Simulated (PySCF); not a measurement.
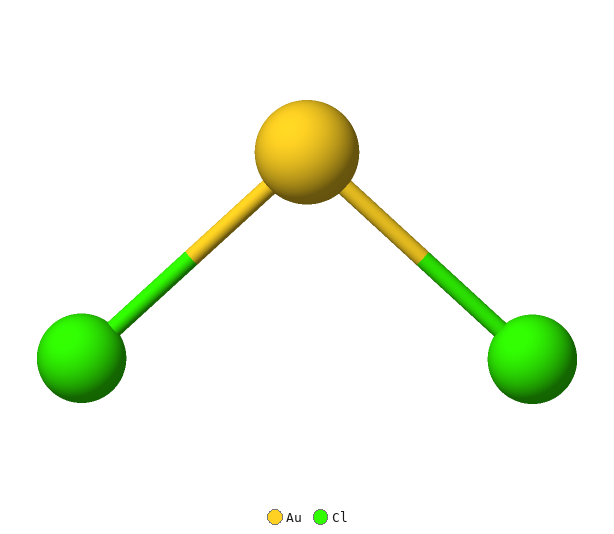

State: charge +1, singlet. Harmonic vibrations computed with RKS-based PBE0, Au def2-SVP with ECP60, Cl def2-SVP; scalar-relativistic core potentials; density fitting (PySCF 2.14.0) at a stationary point of the same level.

Q: Minimum or transition state?

A: A minimum: no imaginary frequency, and the lowest mode lies at 74 cm⁻¹.

Q: List the wavenumbers.

A: 3 modes: 74, 381, 385 cm⁻¹.

This isn't the lowest structure that the search found: a triplet minimum of D∞h symmetry lies 50 kJ/mol lower at the level of the geometry.

Run time: one of the runs behind this, made with PySCF (3 atoms in its input), needed 21 s of wall time on 4 threads (processor not recorded).
